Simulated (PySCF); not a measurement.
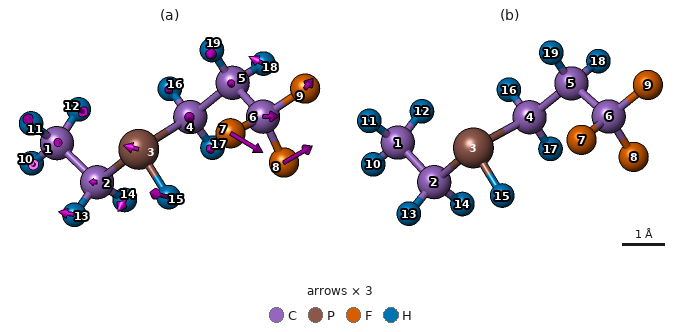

The structure of C₅H₁₀F₃P before (left) and after (right) a relaxation, at one scale. The purple arrows give the displacements, magnified 3 times.

Style: ball-and-stick. Shown at a tilt.

The start comes from GFN2-xTB. Its atoms were then displaced at random by about 0.01 Å.

The calculation used PBE0-D3(BJ)/def2-SVP geometry optimisation, gas phase in PySCF. 

What changed between the two?

Answer. The energy falls by 17.5 kJ/mol in 7 geometry steps. The largest move after the best rigid fit is that of F8, 0.33 Å. Largest moves by element: F 0.33 Å, H 0.26 Å, C 0.15 Å, P 0.14 Å. Among the contacts that change: C1–H10 1.059 → 1.101 Å, C4–C5 1.557 → 1.522 Å, P3–H15 1.398 → 1.426 Å, C4–H17 1.083 → 1.102 Å. Bond angles that change, for instance: P3–C4–C5 111.0° → 115.5°, P3–C4–H16 109.6° → 105.4°, C2–P3–H15 93.2° → 96.6°. The run took 2.3 min on 1 thread of Intel(R) Xeon(R) Platinum 8559C (shared host).
